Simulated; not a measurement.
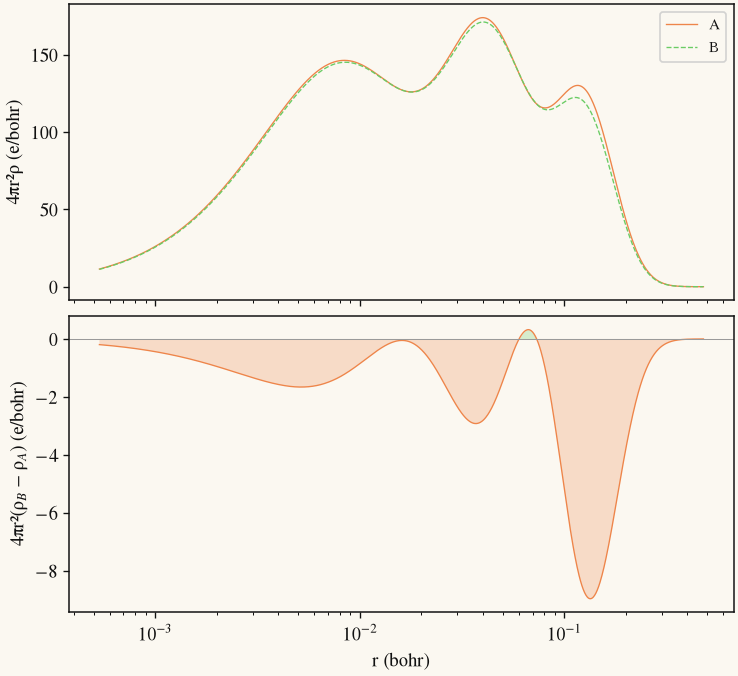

Two charge states of plutonium were computed: Pu⁶⁹⁺ in [Ar] 3d7 (3d3/2: 4, 3d5/2: 3); Pu⁷⁰⁺ in [Ne] 3s1 3p6 3d7 (3d3/2: 4, 3d5/2: 3). Theory: Dirac Kohn-Sham, PBE, spin-unpolarised, spherical densities, point nucleus (computed with the in-house radial solver).

The plot shows both radial densities and the radial density of run B less that of run A; on the logarithmic r axis, areas aren't charges.

**Assign A and B and describe the change of the density.**

A is Pu⁶⁹⁺ in [Ar] 3d7 (3d3/2: 4, 3d5/2: 3); B is Pu⁷⁰⁺ in [Ne] 3s1 3p6 3d7 (3d3/2: 4, 3d5/2: 3). B holds hardly more charge than A anywhere and 1.0 electrons fewer where it is negative (most at r = 0.13 bohr), a net change of −1. The energy of B less that of A is 10.45 keV.

Timing: two timed runs behind this needed 0.05 s of wall time each, on one thread (processor not recorded).
